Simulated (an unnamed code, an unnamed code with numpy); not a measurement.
# SiGe ([001] superlattice of 4 + 4 atomic layers, cell built by hand): Seebeck coefficient, 300 K against p-type doping, fitted and tested on a withheld row

The structure was built from a prototype and need not be the compound's stable phase.

System: SiGe ([001] superlattice of 4 + 4 atomic layers, cell built by hand), 4 Si and 4 Ge in the cell, space group Pmma. Cell as run: a = 3.927, b = 3.924, c = 11.103 Å, angles 90.0, 90.0, 90.0°, 8 atoms.

Method: DFT r2SCAN, scalar-relativistic, plane waves, PAW; PAW set soft_1 (unnamed code). Settings shared by all rows: cutoff 500 eV. Semilocal functionals usually give gaps that are too small, and light masses that are too light along with them. Spin–orbit coupling is left out, which can shift and split bands of the heavier elements. The cell was built by hand with ideal stacking and relaxed free-standing, without a substrate.

Boltzmann transport in rigid bands with a constant relaxation time, without phonon drag. Mean of the diagonal.

Results; the value marked ? is withheld:

```csv
p-type doping (cm⁻³),"Seebeck coefficient, 300 K (μV/K)"
1.000e17,659.8
1.000e18,461.8
3.000e18,?
1.000e19,267.2
1.000e20,109.5
3.000e20,68.0
1.000e21,25.7
```

Q: What Seebeck coefficient, 300 K should the row at p-type doping = 3.000e18 cm⁻³ hold? Fit a suitable law to the other rows.

**Law.** For a non-degenerate semiconductor the Seebeck coefficient moves by (k/e) ln 10 = 198 μV/K for each decade of carriers, a straight line in log10 n. Only rows with |S| over 200 μV/K (a picked bound, near the onset of degeneracy) and past any maximum of |S| are used. In symbols, S = c0 + c1 log10 n, with Seebeck coefficient, 300 K in μV/K.

**Fit.** Least squares on 3 rows: the means are 18 for log10 n and 462.933 for the value; the sums about the means are Sxx = 2 and Sxy = -392.6. So c1 = Sxy/Sxx = -196.3 and c0 = 462.933 − c1 × 18 = 3996.33.

```csv
p-type doping (cm⁻³),log10 n,computed,fit,computed − fit
1.000e17,17,659.8,659.23,0.57
1.000e18,18,461.8,462.93,-1.13
1.000e19,19,267.2,266.63,0.57
```

The slope is -196 μV/K a decade, 99 % of the non-degenerate 198.

**Prediction.** At p-type doping = 3.000e18 cm⁻³, log10 n = 18.477, so the law predicts 369.29 μV/K. The computed value is 367.9 μV/K, 1.39 below the prediction (0.4 % of it). The row lies between fitted rows, so this is an interpolation.

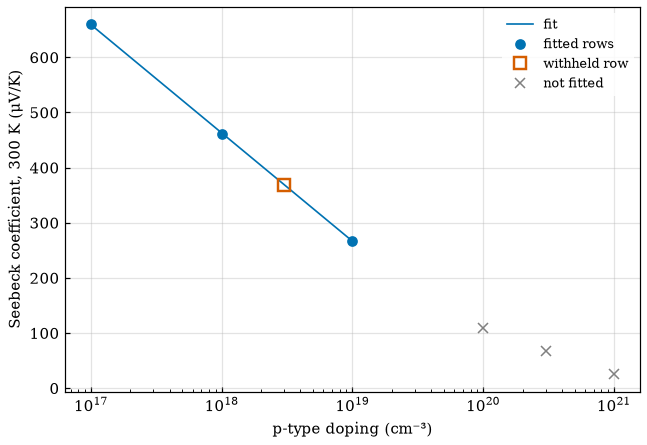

The rows, the fitted law and the withheld row.

Wall times in the study that this comes from, which may hold more runs than are used here (unnamed code, r2SCAN, SiGe, 8 atoms, cutoff 500 eV), all on 4 threads of Intel Xeon at 2.50GHz (Skylake/Cascade Lake), shared host:

| run | k-mesh | dense mesh | runs | wall time |
| --- | --- | --- | --- | --- |
| SCF | 6×6×2 | – | 1 | 26 s |
| cell relaxation | 6×6×2 | – | 1 | 2.3 min |
| cell relaxation | 8×8×4 | – | 2 | 2.2 to 3.3 min each |
| SCF, dense-mesh levels and bands, from a saved state | 8×8×4 | 12×12×4 | 1 | 94 s |
| SCF and states at listed k-points, from a saved state | 8×8×4 | – | 3 | 45 s to 1.7 min each |

Each time is that of one step. Some steps read the files of earlier runs, which need not all be listed here.

[Launcher and loader lines and one remark on files are left out of these logs.]

[Logs are printed without paths, hosts, clocks, repeated set-up lines and the standing remarks that a program may print on its own settings, such as how far it seeks lower states.]

[Hosts, paths, dates, database ids (printed as entryN), source tags and the programs' standing remarks are cut or masked in the printed files.]
